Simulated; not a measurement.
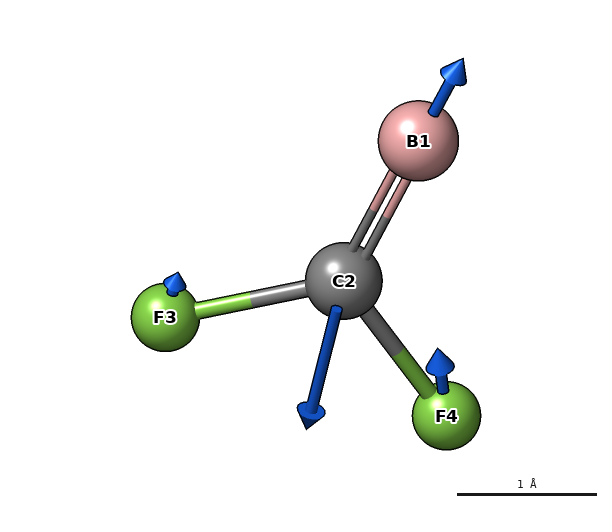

Arrows show the forces on the atoms, 0.2 Å of arrow for 1 eV/Å; forces under a tenth of the largest aren't drawn. Charge 0, doublet. Level of theory: revPBE-D4/def2-TZVPP.

> On which atom is the force largest, and how large is it?

On C2: 5.58 eV/Å.

> Along which bond is the force strongest?

B1–C2, now 1.369 Å: the forces push its atoms apart, so a first step downhill lengthens it.

List the force components in the frame of the picture (x right, y up, z towards the viewer), in eV/Å.

| atom | Fx | Fy | Fz |
| --- | --- | --- | --- |
| B1 | 1.10 | 2.03 | 1.44 |
| C2 | −1.11 | −4.40 | −3.26 |
| F3 | 0.22 | 0.79 | 0.60 |
| F4 | −0.21 | 1.58 | 1.21 |

The revPBE-D4/def2-TZVPP run behind this (4 atoms in its input) took 3.2 s of wall time on 4 threads (processor not recorded). The program was a development build.
